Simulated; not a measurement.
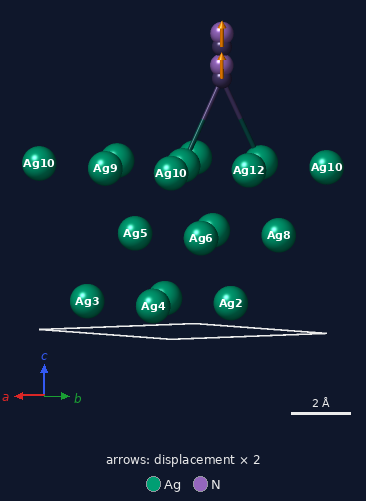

A constrained relaxation of a slab of composition Ag6N (cut from the Fm-3m phase). The starting structure is drawn faded, the final one solid; orange arrows show the displacements, magnified 2 times.

A ball-and-stick model of the cell of the calculation, outlined in the plane, without the vacuum, seen from a free direction.

Case: 1 N2 a cell, upright, over a bridge Ag-Ag site. The slab is the (1 1 1) face of Ag with N2 on it. 4 atoms are held fixed.

Computed with DFT PBE+D3(BJ), scalar-relativistic, plane waves, PAW.

Input file:
```yaml
crystal:
  lattice:
    - [5.7606628207, 0.0, 0.0]
    - [-2.8803314104, 4.9888803454, 0.0]
    - [0.0, 0.0, 23.803561497]
  atoms:
    - { symbol: Ag, position: [0.3333333333, 0.1666666667, 0.3360841612] }
    - { symbol: Ag, position: [0.3333333333, 0.6666666667, 0.3360841612] }
    - { symbol: Ag, position: [0.8333333333, 0.1666666667, 0.3360841612] }
    - { symbol: Ag, position: [0.8333333333, 0.6666666667, 0.3360841612] }
    - { symbol: Ag, position: [0.6666666667, 0.3333333333, 0.4356007659] }
    - { symbol: Ag, position: [0.6666666667, 0.8333333333, 0.4356007659] }
    - { symbol: Ag, position: [0.1666666667, 0.3333333333, 0.4356007659] }
    - { symbol: Ag, position: [0.1666666667, 0.8333333333, 0.4356007659] }
    - { symbol: Ag, position: [0.0, 0.5, 0.5351587998] }
    - { symbol: Ag, position: [0.0, 0.0, 0.5351587998] }
    - { symbol: Ag, position: [0.5, 0.5, 0.5351587998] }
    - { symbol: Ag, position: [0.5, 0.0, 0.5351587998] }
    - { symbol: "N", position: [0.25, 0.5, 0.658669729] }
    - { symbol: "N", position: [0.25, 0.5, 0.7048813012] }
basis:
  ecutwfc: 420
kpoints:
  mp_grid: { grid: [4, 4, 1] }
hamiltonian:
  xc: pbe
  dispersion: d3bj
scf:
  occupations: { method: gaussian, width: 0.1 }
output:
  forces: true
  eigenvalues: true
  write_density: true
  write_potential: true
  elf: true
  volumetric_format: npy
relax:
  adjacent_minimum: "off"
  f_tol: 0.04
  max_steps: 100
  constraints: [{ sites: [0, 1, 2, 3] }]
efield:
  axis: 3
  dipole_correction: true
  ramp_width: 0.04
```

Run as
```bash
dft run input.yaml --threads 4 --pin off --max-ram 10240MiB --backend cpu --events-out ev --progress --plain --runs-dir out
```

### What happened in the run?

After 4 geometry steps the energy has fallen by 28.6 meV per cell of the calculation. The largest force component goes from 0.44 to 0.012 eV/Å. The largest moves, 0.46 Å, are those of N13 and N14. N14 goes along the normal (+c). By element the largest moves are N 0.46 Å, Ag 0.01 Å. The cell stays as it was. Some distances before and after: Ag11–N13 3.274 → 3.699 Å, Ag1–Ag5 2.894 → 2.890 Å, Ag5–Ag11 2.895 → 2.891 Å.

Limits of the set-up: the periodic images lie only 5.8 Å apart, so the values are limited by the cell's size.

Run time: the PBE+D3(BJ) relaxation behind this (14 atoms in its input) took 84 s on 4 threads of Intel Xeon Platinum 8259CL (Skylake/Cascade Lake), with a peak memory of 2.2 GiB. The host was shared, and the program was a development build.
